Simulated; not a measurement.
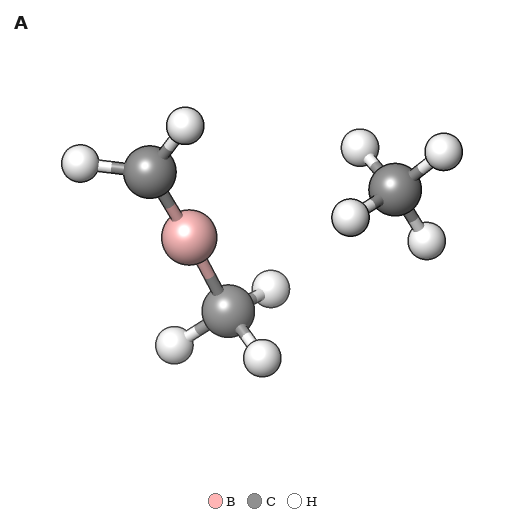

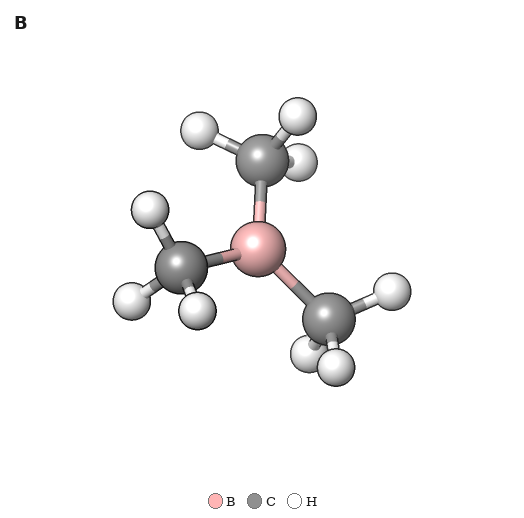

2 stationary structures of one formula. Geometries: PBE0-D4/def2-TZVP. Electronic energies: B3LYP-D4/def2-TZVPP, without zero-point energy. Each is one conformer, not always the lowest.

Question: Which structure is the most stable?

Answer: B is lowest (a minimum); A lies 170.7 kJ/mol above it (a minimum).

Give E(B) − E(A) in kJ/mol at these levels too: r2SCAN-D4/def2-TZVPP; RHF-CCSD(T) (frozen core)/def2-SVP; ωB97X-V/def2-TZVPP; SPW92 (LDA)/def2-SVP; CAM-B3LYP-D4/def2-TZVPP; r2SCAN0-D4/def2-TZVPP; PBE-D4/def2-TZVPP; CCSD(T)/CBS (MP2 limit from def2-TZVPP and def2-QZVPP plus CCSD(T) − MP2).

| level | E(B) − E(A) (kJ/mol) |
| --- | --- |
| r2SCAN-D4/def2-TZVPP | −182.3 |
| RHF-CCSD(T) (frozen core)/def2-SVP | −188.8 |
| ωB97X-V/def2-TZVPP | −190.2 |
| SPW92 (LDA)/def2-SVP | −217.1 |
| CAM-B3LYP-D4/def2-TZVPP | −180.7 |
| r2SCAN0-D4/def2-TZVPP | −191.8 |
| PBE-D4/def2-TZVPP | −178.0 |
| CCSD(T)/CBS (MP2 limit from def2-TZVPP and def2-QZVPP plus CCSD(T) − MP2) | −181.3 |

Run times: 16 of the runs behind this (inputs of 13 atoms) took 0.45 to 6.5 s of wall time each (median 2.7 s), on 4 threads of Arm Neoverse V1. For example: PBE-D4/def2-TZVPP (2 runs), 1.8 s each; wB97X-V/def2-TZVPP (2 runs), 6 to 6.5 s each. This isn't a like-for-like benchmark. The hosts were shared with other jobs. The program was a development build.
